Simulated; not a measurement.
# The stack of 1T-ZrSeTe under silicene, shifted by two thirds of the diagonal between two gates, part 3 of 3

How do the bands of the stack of 1T-ZrSeTe under silicene, shifted by two thirds of the diagonal follow a displacement field between two gates?

Plane-wave DFT, PBE-D3(BJ), built-in PAW.

So far. Step 6 (Gated layer, displacement field 3.62 V/nm): There is no gap.

**7. Gated layer, displacement field -3.62 V/nm**

input.yaml reads:

```yaml
crystal:
  lattice:
    - [3.8245004779, 0.0, 0.0]
    - [-1.912250239, 3.3121145706, 0.0]
    - [0.0, 0.0, 44.1438913165]
  atoms:
    - { symbol: Te, position: [0.6666666667, 0.3333333333, 0.4202166924] }
    - { symbol: Zr, position: [0.0, 0.0, 0.4629254979] }
    - { symbol: Se, position: [0.3333333333, 0.6666666667, 0.497620454] }
    - { symbol: Si, position: [0.3333333333, 0.6666666667, 0.5667690027] }
    - { symbol: Si, position: [0.0, 0.0, 0.5797833076] }
  periodic: [true, true, false]
  symmetry: { detect: true }
kpoints:
  mp_grid: { grid: [42, 42, 1] }
  band_path:
    path: [[0, 0, 0], [0.5, 0, 0], [0.33333333, 0.33333333, 0], [0, 0, 0]]
    npoints: 16
hamiltonian:
  xc: pbe
  dispersion: d3bj
scf:
  occupations: { method: fermi_dirac, width: 0.02585 }
  convergence: { dr2_threshold: 1.0e-10 }
output:
  forces: true
  eigenvalues: true
  dos: { projected: true, e_range: [-3, 3], de: 0.01 }
  write_potential: true
  write_density: true
  volumetric_format: npy
  elf: true
external_charges:
  - { charge: 0, barrier: 10, axis: 3, height: 28.594, sigma: 0.25 }
  - { charge: 0.025334, axis: 3, height: 30.094, sigma: 0.42 }
  - { charge: 0, barrier: 10, axis: 3, height: 15.55, sigma: 0.25 }
  - { charge: -0.025334, axis: 3, height: 14.05, sigma: 0.42 }
```

The run is started by

```
$ dft run input.yaml --threads 4 --pin off --max-ram 12288MiB --backend cpu --events-out ev --progress --plain --runs-dir out
```

Numbers of over 12 decimals in the logs are rounded to 6 here.

Output:

```text
[...]
Crystal: 5 atoms, lattice volume = 559.179 Å³
Basis set: ecut = 420 eV, 10887 PW (Γ), exchange–correlation on 54×54×600 points (8 copies of the dense FFT grid, shifted against one another)
Bands: 32, of which v1, the nominal top of the filled ones, is band 26 counted from 1 (25 counted from 0)
Symmetry: 6 space group operations
[...]
k-points: 169 of 1764 (time reversal used)
[...]
--- Band table (eV; the first three rows and the last of 169) ---
  k-point 0: bands = [... 22 lower, -5.5229, -5.5229, -4.4882, -4.4882, -4.0229, -4.0229, -3.7805, -2.2726, ... 2 higher]
  k-point 1: bands = [... 22 lower, -5.5832, -5.5363, -4.5853, -4.5389, -3.9894, -3.9709, -3.7512, -2.2221, ... 2 higher]
  k-point 2: bands = [... 22 lower, -5.7506, -5.5756, -4.8012, -4.6514, -3.9620, -3.8544, -3.6632, -2.0950, ... 2 higher]
  k-point 168: bands = [... 22 lower, -7.8649, -7.3473, -6.9727, -4.5758, -4.2675, -3.1659, -3.0125, -2.7314, ... 2 higher]
[key lines of the parts left out:]
SCF converged after 12 iterations
Free energy (F): -17908.116799 eV
Fermi energy:    -4.807126 eV
```

It took 2.6 min on 4 threads of Intel Xeon Platinum 8259CL at 2.50GHz (Skylake/Cascade Lake), shared host; peak memory 2.5 GiB.

There is no gap.

**8. Gated layer, displacement field 5.43 V/nm**

input.yaml: that of step 7 with these lines changed.

```diff
@@ -34,4 +34,4 @@
   - { charge: 0, barrier: 10, axis: 3, height: 28.594, sigma: 0.25 }
-  - { charge: 0.025334, axis: 3, height: 30.094, sigma: 0.42 }
+  - { charge: -0.038002, axis: 3, height: 30.094, sigma: 0.42 }
   - { charge: 0, barrier: 10, axis: 3, height: 15.55, sigma: 0.25 }
-  - { charge: -0.025334, axis: 3, height: 14.05, sigma: 0.42 }
+  - { charge: 0.038002, axis: 3, height: 14.05, sigma: 0.42 }
```

Output:

```text
[...]
Crystal: 5 atoms, lattice volume = 559.179 Å³
Basis set: ecut = 420 eV, 10887 PW (Γ), exchange–correlation on 54×54×600 points (8 copies of the dense FFT grid, shifted against one another)
Bands: 32, of which v1, the nominal top of the filled ones, is band 26 counted from 1 (25 counted from 0)
Symmetry: 6 space group operations
[...]
k-points: 169 of 1764 (time reversal used)
[...]
--- Band table (eV; the first three rows and the last of 169) ---
  k-point 0: bands = [... 22 lower, -5.4355, -5.4355, -4.4980, -4.4980, -4.0076, -4.0076, -3.7554, -2.1758, ... 2 higher]
  k-point 1: bands = [... 22 lower, -5.4957, -5.4490, -4.5932, -4.5468, -3.9753, -3.9575, -3.7273, -2.1252, ... 2 higher]
  k-point 2: bands = [... 22 lower, -5.6626, -5.4882, -4.8079, -4.6570, -3.9470, -3.8437, -3.6427, -1.9978, ... 2 higher]
  k-point 168: bands = [... 22 lower, -7.8427, -7.3681, -7.0579, -4.4176, -4.1680, -3.1478, -3.0205, -2.7407, ... 2 higher]
[key lines of the parts left out:]
SCF converged after 12 iterations
Free energy (F): -17908.072150 eV
Fermi energy:    -4.750865 eV
```

Elapsed: 2.6 min, on 4 threads; peak memory 2.5 GiB.

Running mean over a fixed 2.5 Å (it still follows the layers) of the planar mean; beyond a gate it holds the 10 eV model barrier. Table of electron's electrostatic potential energy less the Fermi level by z:

```
z (Å)  electron's electrostatic potential energy less the Fermi level (eV)
    5                                                                 12.9
   10                                                                 12.9
   15                                                                 10.6
   20                                                                -7.13
   25                                                                -6.20
   30                                                                 16.2
   35                                                                 16.6
   40                                                                 16.6
```

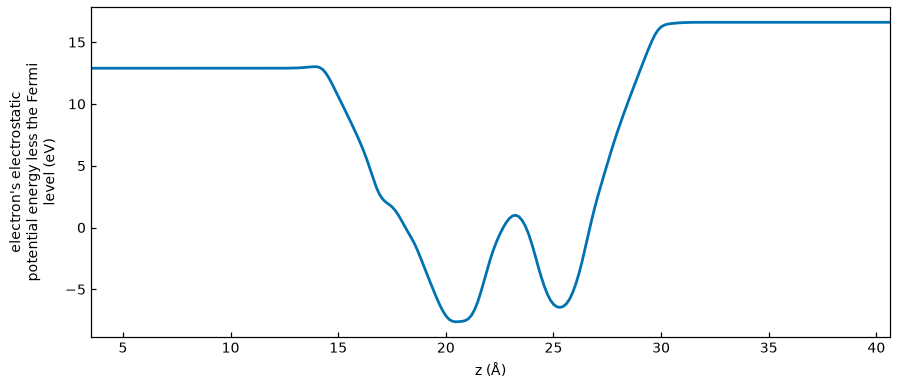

Electron's electrostatic potential energy less the Fermi level, plotted against z.

There is no gap.

**9. The series together**

This step: plane-wave DFT, PBE-D3(BJ), built-in PAW; response to a displacement field between two gates.

The potential behind each gate is read from every run and counted from the uncharged case.

This step gave:

```yaml
electrostatic_distance_between_the_gates: 6.567 Å
geometric_distance_between_the_gates: 16.04 Å
```

Electron's potential behind the upper gate less behind the lower, less the value without field. The step of the electron's potential energy between the gates by displacement field D/eps0:

```
displacement field D/eps0 (V/nm)  step of the electron's potential energy between the gates (eV)
                           -3.62                                                           -2.38
                           -1.81                                                           -1.19
                            0.00                                                               0
                            1.81                                                            1.19
                            3.62                                                            2.38
                            5.43                                                            3.56
```

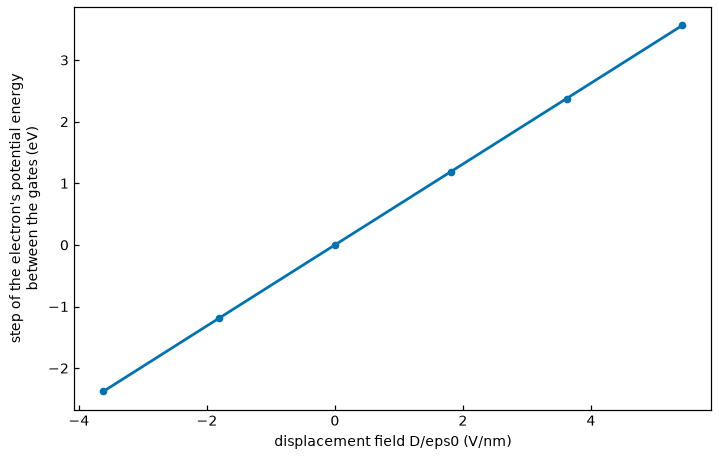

Step of the electron's potential energy between the gates, plotted against displacement field D/eps0.

By hand: 5.43 V/nm over the 16.04 Å between the sheets would give 8.71 V in vacuum; the run has 3.56 V, as over 6.57 Å.

**10. The same run with other settings**

This step: plane-wave DFT, PBE-D3(BJ), built-in PAW.

A run with a changed input: it repeats the earlier run at 1.81 V/nm with scf.occupations.width from 0.02585 removed and scf.occupations.method from fermi_dirac to tetrahedron.

input.yaml, the sections that differ from step 8:

```yaml
scf:
  occupations: { method: tetrahedron }
  convergence: { dr2_threshold: 1.0e-10 }
output:
  forces: true
  eigenvalues: true
  write_potential: true
  write_density: true
  volumetric_format: npy
external_charges:
  - { charge: 0, barrier: 10, axis: 3, height: 28.594, sigma: 0.25 }
  - { charge: -0.012667, axis: 3, height: 30.094, sigma: 0.42 }
  - { charge: 0, barrier: 10, axis: 3, height: 15.55, sigma: 0.25 }
  - { charge: 0.012667, axis: 3, height: 14.05, sigma: 0.42 }
# crystal, kpoints, hamiltonian: as in step 8
```

Output:

```text
Warning: output.forces, output.stress, relax.cell or npt_langevin: where a Kohn–Sham band that disperses or a degenerate level is filled in part under the method tetrahedron, the forces or the stress that this run publishes need not agree with its energy (scf.occupations.method in the input reference, under Limitations); prefer a smearing scheme for the forces or the stress
[...]
Crystal: 5 atoms, lattice volume = 559.179 Å³
Basis set: ecut = 420 eV, 10887 PW (Γ), exchange–correlation on 54×54×600 points (8 copies of the dense FFT grid, shifted against one another)
Bands: 32, of which v1, the nominal top of the filled ones, is band 26 counted from 1 (25 counted from 0)
Symmetry: 6 space group operations
[...]
k-points: 169 of 1764 (time reversal used)
[...]
SCF iter   1: F=—  HF=-17908.729247 eV  |F-HF|=—  |Δ(HF+E_count)|=         —  Δρ=1.66e-2  dr2=2.26e0  ethr=3.10e-3  ⟨swp⟩=14.4  Hψ=39979  notcnv=0
[...]
SCF iter  19: F=-17908.130184 eV  HF=-17908.130184 eV  |F-HF|=4.73e-11  |Δ(HF+E_count)|=   1.28e-8  Δρ=5.84e-8  dr2=6.57e-11  ethr=1.00e-12  ⟨swp⟩=17.5  Hψ=46636  notcnv=0
SCF 1 converged in 19 iterations: F = -17908.130184 eV  dr2 = 6.57e-11
[...]
SCF converged after 19 iterations
Stability not checked: this state was not tested for a lower state beside it, because cold or Methfessel-Paxton smearing, or corrected tetrahedra, fill the levels in a way that the test cannot read (fill_not_monotonic; see scf.lower_state_search)
Free energy (F): -17908.130184 eV
[...]
Internal energy: -17908.130184 eV  (E = F + TS)
E sigma→0 (E₀):  -17908.130184 eV
Fermi energy:    -4.765779 eV
[...]
--- Forces (eV/Å), atoms and charges each counted from 1 ---
  atom   1  Te    -0.00000000     0.00000000     0.05474193
  atom   2  Zr    -0.00000000    -0.00000000     0.01134050
  atom   3  Se    -0.00000000    -0.00000000    -0.01163039
  atom   4  Si    -0.00000000     0.00000000    -0.00232636
  atom   5  Si     0.00000000    -0.00000000    -0.04264758
  external charge   1     0.00000000     0.00000000     0.05156107
  external charge   2     0.00000000     0.00000000    -0.00114724
  external charge   3     0.00000000     0.00000000    -0.06103425
  external charge   4     0.00000000     0.00000000     0.00114458
  max |Σ_I F_I| component, the external charges' with the atoms': 2.27e-6 eV/Å
--- Band table (eV; the first three rows and the last of 169) ---
  k-point 0: bands = [... 22 lower, -5.4573, -5.4573, -4.4880, -4.4880, -4.0093, -4.0093, -3.7594, -2.2016, ... 2 higher]
  k-point 1: bands = [... 22 lower, -5.5176, -5.4708, -4.5840, -4.5376, -3.9764, -3.9583, -3.7308, -2.1511, ... 2 higher]
  k-point 2: bands = [... 22 lower, -5.6847, -5.5100, -4.7993, -4.6489, -3.9483, -3.8433, -3.6447, -2.0237, ... 2 higher]
  k-point 168: bands = [... 22 lower, -7.8452, -7.3540, -7.0182, -4.4688, -4.1969, -3.1506, -3.0123, -2.7312, ... 2 higher]
```

The job ended after 3 min (4 threads; peak memory 2.5 GiB).

Numbers from this step:

```
potential beyond the upper barrier and gate, less the barrier, from the Fermi level : 5.440 eV
```

The electronic bands at the labelled points (eV, zero at the Fermi level):

```
point  band 23  band 24  band 25  band 26  band 27  band 28  band 29  band 30
    Γ    -0.69    -0.69     0.28     0.28     0.76     0.76     1.01     2.56
    M    -2.11    -2.05    -0.97    -0.56    -0.16     1.33     1.60     2.25
    K    -3.08    -2.59    -2.25     0.30     0.57     1.62     1.75     2.03
    Γ    -0.69    -0.69     0.28     0.28     0.76     0.76     1.01     2.56
```

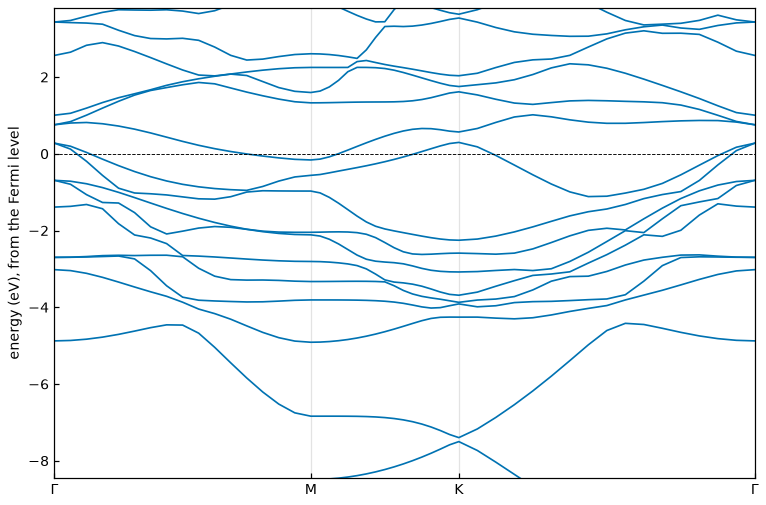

Electronic bands along the path.

Force by atom:

```
atom  x (eV/Å)  y (eV/Å)  z (eV/Å)    size
 Te1    0.0000    0.0000    0.0547  0.0547
 Zr2    0.0000    0.0000    0.0113  0.0113
 Se3    0.0000    0.0000   -0.0116  0.0116
 Si4    0.0000    0.0000   -0.0023  0.0023
 Si5    0.0000    0.0000   -0.0426  0.0426
```

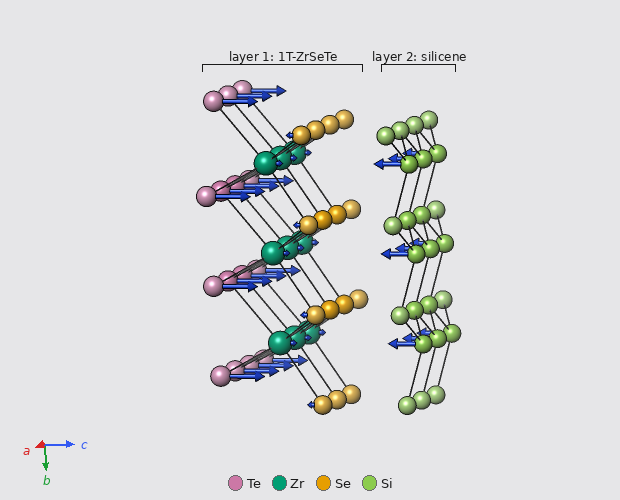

Force as arrows, the longest 0.0547 eV/Å. 2×2×1 cells are drawn. Some periodic images of atoms are drawn too.

```
                                                                                quantity  this run  earlier run  difference
potential beyond the upper barrier and gate, less the barrier, from the Fermi level (eV)     5.440        5.436      0.0040
```

Nothing in the table moves by 0.01 in its unit. The run took 19 SCF cycles against 12.

**11. Varying the input**

Another changed input: it repeats the earlier run at 1.81 V/nm with basis.xc_grid to 3, basis.ecutwfc to 500 eV and scf.n_extra_bands to 16.

input.yaml: that of step 10 with these lines changed.

```diff
@@ -22,4 +22,5 @@
 scf:
-  occupations: { method: tetrahedron }
+  occupations: { method: fermi_dirac, width: 0.02585 }
   convergence: { dr2_threshold: 1.0e-10 }
+  n_extra_bands: 16
 output:
@@ -35 +36,4 @@
   - { charge: 0.012667, axis: 3, height: 14.05, sigma: 0.42 }
+basis:
+  xc_grid: 3
+  ecutwfc: "500 eV"
```

Output:

```text
[...]
Crystal: 5 atoms, lattice volume = 559.179 Å³
Basis set: ecut = 500 eV, 14015 PW (Γ), exchange–correlation on 90×90×972 points (27 copies of the dense FFT grid, shifted against one another)
Bands: 42, of which v1, the nominal top of the filled ones, is band 26 counted from 1 (25 counted from 0)
Symmetry: 6 space group operations
[...]
k-points: 169 of 1764 (time reversal used)
[...]
SCF iter   1: F=—  HF=-17908.732638 eV  |F-HF|=—  |Δ(HF+E_count)|=         —  Δρ=1.66e-2  dr2=2.25e0  ethr=3.10e-3  ⟨swp⟩=16.0  Hψ=65213  notcnv=0  defer=894
[...]
SCF iter  12: F=-17908.133788 eV  HF=-17908.133788 eV  |F-HF|=7.57e-10  |Δ(HF+E_count)|=   3.08e-9  Δρ=6.56e-8  dr2=7.98e-11  ethr=1.00e-12  ⟨swp⟩=31.9  Hψ=82673  notcnv=0
SCF 1 converged in 12 iterations: F = -17908.133788 eV  dr2 = 7.98e-11
[...]
SCF converged after 12 iterations
Free energy (F): -17908.133788 eV
[...]
Internal energy: -17908.130157 eV  (E = F + TS)
E sigma→0 (E₀):  -17908.131972 eV
Entropy (-TS):   -0.003630 eV (-0.726 meV/atom)
Fermi energy:    -4.764637 eV
[...]
--- Forces (eV/Å), atoms and charges each counted from 1 ---
  atom   1  Te     0.00000000     0.00000000     0.05085967
  atom   2  Zr    -0.00000000    -0.00000000     0.01427291
  atom   3  Se    -0.00000000    -0.00000000    -0.00810116
  atom   4  Si    -0.00000000     0.00000000    -0.00536327
  atom   5  Si     0.00000000    -0.00000000    -0.04220236
  external charge   1     0.00000000     0.00000000     0.05158348
  external charge   2     0.00000000     0.00000000    -0.00114722
  external charge   3     0.00000000     0.00000000    -0.06104672
  external charge   4     0.00000000     0.00000000     0.00114460
  max |Σ_I F_I| component, the external charges' with the atoms': 6.99e-8 eV/Å
--- Band table (eV; the first three rows and the last of 169) ---
  k-point 0: bands = [... 22 lower, -5.4605, -5.4605, -4.4859, -4.4859, -4.0055, -4.0055, -3.7566, -2.2045, ... 12 higher]
  k-point 1: bands = [... 22 lower, -5.5207, -5.4739, -4.5818, -4.5354, -3.9727, -3.9547, -3.7281, -2.1540, ... 12 higher]
  k-point 2: bands = [... 22 lower, -5.6878, -5.5131, -4.7970, -4.6465, -3.9447, -3.8398, -3.6420, -2.0266, ... 12 higher]
  k-point 168: bands = [... 22 lower, -7.8433, -7.3518, -7.0156, -4.4714, -4.1980, -3.1468, -3.0089, -2.7284, ... 12 higher]
```

It took 4.5 min on 4 threads; peak memory 4.1 GiB; 18 min of CPU time.

Numbers from this step:

- energy at zero smearing: -17908.1320 eV
- potential beyond the upper barrier and gate, less the barrier, from the Fermi level: 5.436 eV

Electronic bands along the path, in eV, zero at the Fermi level:

```
point  band 23  band 24  band 25  band 26  band 27  band 28  band 29  band 30
    Γ    -0.70    -0.70     0.28     0.28     0.76     0.76     1.01     2.56
    M    -2.12    -2.04    -0.97    -0.56    -0.16     1.33     1.59     2.25
    K    -3.08    -2.59    -2.25     0.29     0.57     1.62     1.76     2.04
    Γ    -0.70    -0.70     0.28     0.28     0.76     0.76     1.01     2.56
```

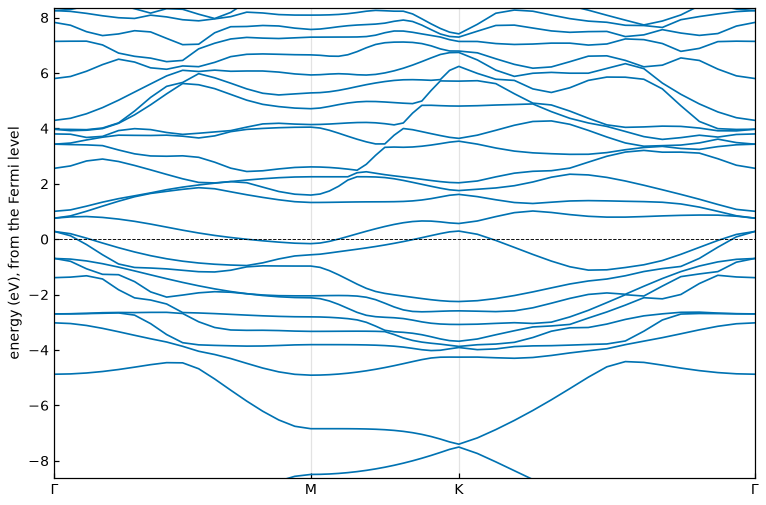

Electronic bands along the path.

Force by atom:

```
atom  x (eV/Å)  y (eV/Å)  z (eV/Å)    size
 Te1    0.0000    0.0000    0.0509  0.0509
 Zr2    0.0000    0.0000    0.0143  0.0143
 Se3    0.0000    0.0000   -0.0081  0.0081
 Si4    0.0000    0.0000   -0.0054  0.0054
 Si5    0.0000    0.0000   -0.0422  0.0422
```

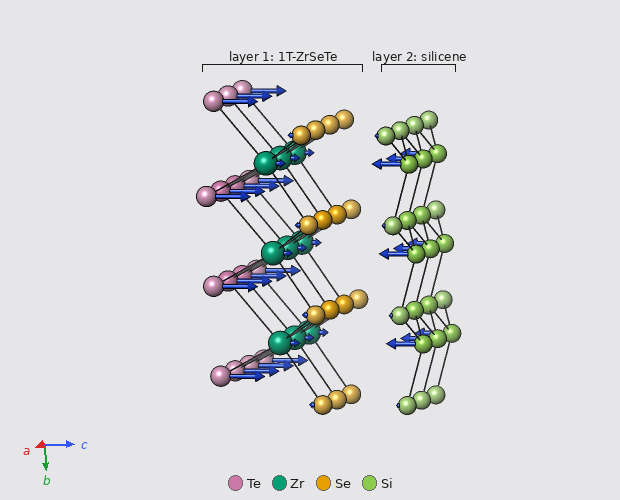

Force as arrows, the longest 0.0509 eV/Å. 2×2×1 cells are drawn. Some periodic images of atoms are drawn too.

```
                                                                                quantity  this run  earlier run  difference
potential beyond the upper barrier and gate, less the barrier, from the Fermi level (eV)     5.436        5.436      1.0e-4
```

Nothing in the table moves by 0.01 in its unit.

**12. Outcome**

```json
{
 "gap with uncharged gates": "none",
 "electrostatic distance between the gates": "6.57 Å",
 "geometric distance between the gates": "16.0 Å",
 "gap at 5.43 V/nm": "none"
}
```

What this shows: The stack has no gap, with or without a field of 5.4 V/nm. The layers screen the field: the voltage is that of a vacuum gap 9.5 Å narrower than the real distance. The gates are charged sheets behind model barriers, not atoms. Gaps are the smaller of those on the path and on the mesh; band edges between these points would make them smaller still. The main runs have no spin polarisation; a magnetic state could lie lower and would change these results. Spin-orbit coupling is left out, which matters for the bands of elements this heavy.

[Logs are printed without paths, hosts, clocks, repeated set-up lines and the standing remarks that a program may print on its own settings, such as how far it seeks lower states.]

[Hosts, paths, dates, database ids (printed as entryN), source tags and the programs' standing remarks are cut or masked in the printed files.]

[Maps of the electrostatic potential energy from the program leave out the sawtooth potential of an applied field or a dipole correction, so their vacuum need not be flat; planar profiles and work functions include it.]
